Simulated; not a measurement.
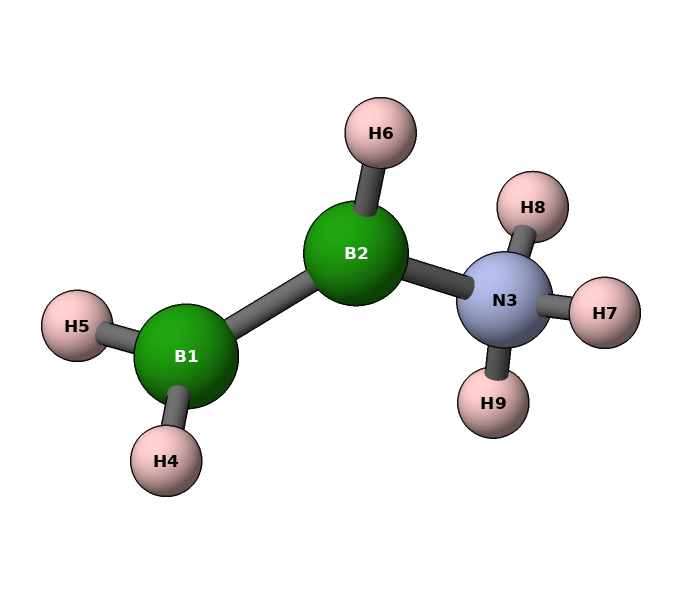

The questions are on Mulliken charges. Charge +1, singlet. The geometry was computed by an optimisation with PBE0-D4/def2-TZVP. No frequency run is at hand to confirm it as a minimum. Method: RKS PBE0-D4/def2-TZVP.

List the Mulliken charges.

```tsv
atom	value (e)
B1	−0.12
B2	0.09
N3	−0.34
H4	0.11
H5	0.11
H6	0.13
H7	0.34
H8	0.34
H9	0.33
```

Mulliken values depend strongly on the basis set and can even reverse the polarity of a bond.

Cost: the PBE0-D4/def2-TZVP relaxation behind this (9 atoms in its input) took 23 s (wall time) on 2 threads of Intel Xeon at 2.6 GHz. The host was shared, so the time is rough. The program was a development build.
